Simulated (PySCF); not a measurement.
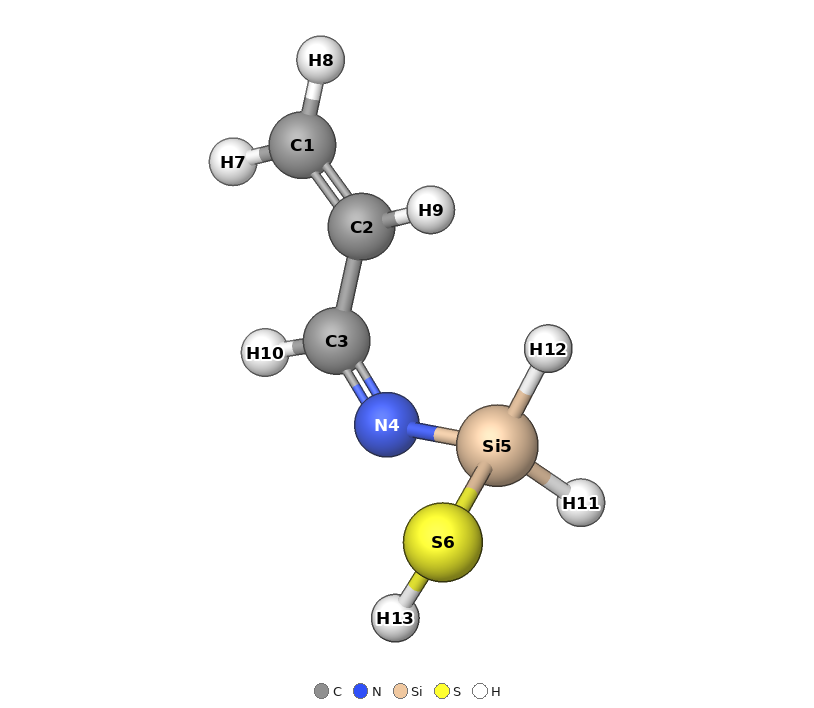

Computed geometry: PBE0-D3(BJ)/def2-SVP optimisation. No frequency run is at hand to confirm it as a minimum. Properties computed with delta-SCF UKS SCAN, pcX-1 on the ionised atom, pcseg-1 elsewhere, spin-free X2C (PySCF 2.14.0).

Give the core-electron binding energies (to vacuum; p and d levels without spin–orbit splitting) of C1 1s, C2 1s, C3 1s, N4 1s, Si5 1s, Si5 2p, S6 1s, S6 2p.

```
atom  level  binding energy (eV)
  C1     1s                290.8
  C2     1s                291.1
  C3     1s                292.1
  N4     1s                403.9
 Si5     1s               1847.1
 Si5     2p                107.5
  S6     1s               2476.9
  S6     2p                169.6
```

The PySCF run behind this (13 atoms in its input) needed 52 s of wall time on one thread of Arm Neoverse V1, with a peak memory of 0.52 GiB. The host was shared, so the time is rough.
